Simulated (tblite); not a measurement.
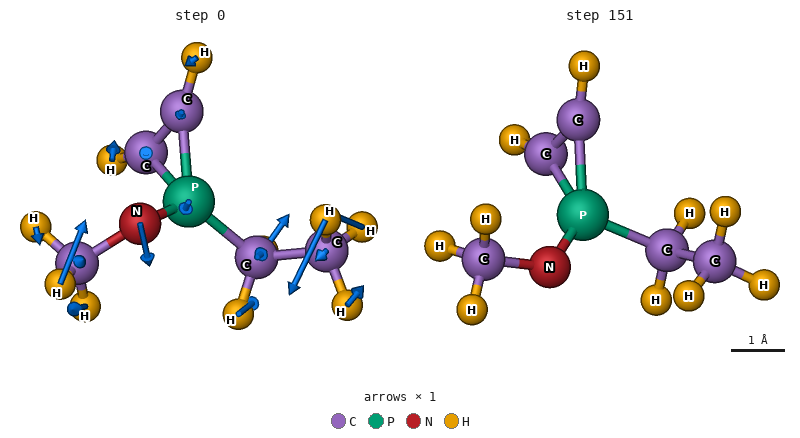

The structure of C₅H₁₀NP before (left) and after (right) a relaxation, at one scale. The blue arrows give the displacements, at their true length.

A ball-and-stick model, seen at a tilt.

These are results of GFN2-xTB geometry optimisation, gas phase (tblite), not measurements. 

Question: Summarise the run.

Answer: The energy falls by 115.8 kJ/mol in 151 geometry steps. The largest move after the best rigid fit is that of an H atom, 1.63 Å. By element the largest moves are H 1.63 Å, N 1.03 Å, P 0.52 Å, C 0.44 Å. Among the contacts that change: C–H 1.142 → 1.092 Å, C–P 1.780 → 1.822 Å, C–H 1.111 → 1.075 Å, C–C 1.490 → 1.521 Å. Bond angles that change, for instance: N–P–C 114.4° → 133.6°, N–P–C 114.7° → 133.4°, C–C–H 151.6° → 136.5°. Among other motions, torsion angles change about C–N by about 125°, N–P by about 85°, C–C by about 45°.
